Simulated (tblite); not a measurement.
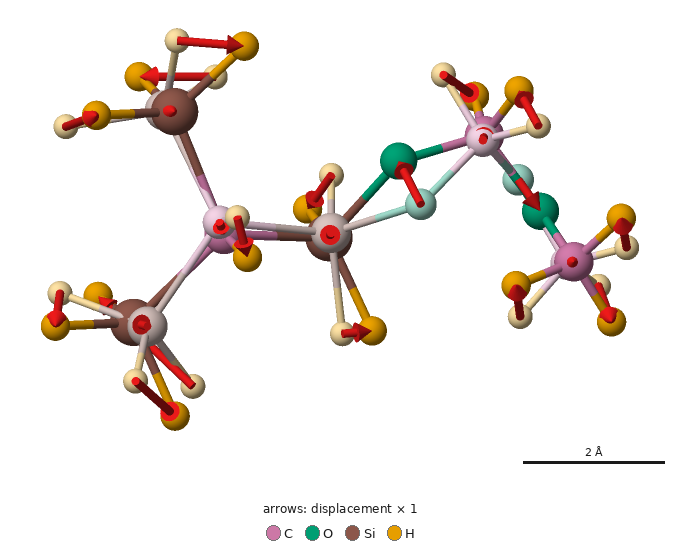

This is a relaxation of C$_{3}$H$_{14}$O$_{2}$Si$_{3}$. The starting structure is drawn faded, the final one solid; red arrows show the displacements, at their true length. The two geometries are superimposed by the best rigid fit.

Style: ball-and-stick. Shown face on.

Method: GFN2-xTB geometry optimisation, gas phase in tblite. 

Describe the change and its energy.

Answer. After 257 geometry steps the energy has fallen by 19.1 kcal/mol. An H atom moves most after the best rigid fit: 1.98 Å. By element the largest moves are H 1.98 Å, O 1.05 Å, C 0.95 Å, Si 0.53 Å. Near-neighbour distances that change, for instance: O–Si 1.708 → 1.634 Å, C–Si 1.856 → 1.902 Å, H–Si 1.491 → 1.462 Å, C–Si 1.865 → 1.889 Å. Bond angles that change, for instance: C–O–Si 113.0° → 123.7°, Si–C–H 113.8° → 106.9°, Si–C–Si 106.4° → 112.8°. Among other motions, groups turn about C–Si by about 55°, O–Si by about 50°, C–Si by about 45°.

Cost: the GFN2-xTB geometry optimisation behind this (22 atoms in its input) needed 4.5 s (wall time) on one thread of Arm Neoverse N1, with a peak memory of 0.18 GiB. The host was shared, so the time is rough.
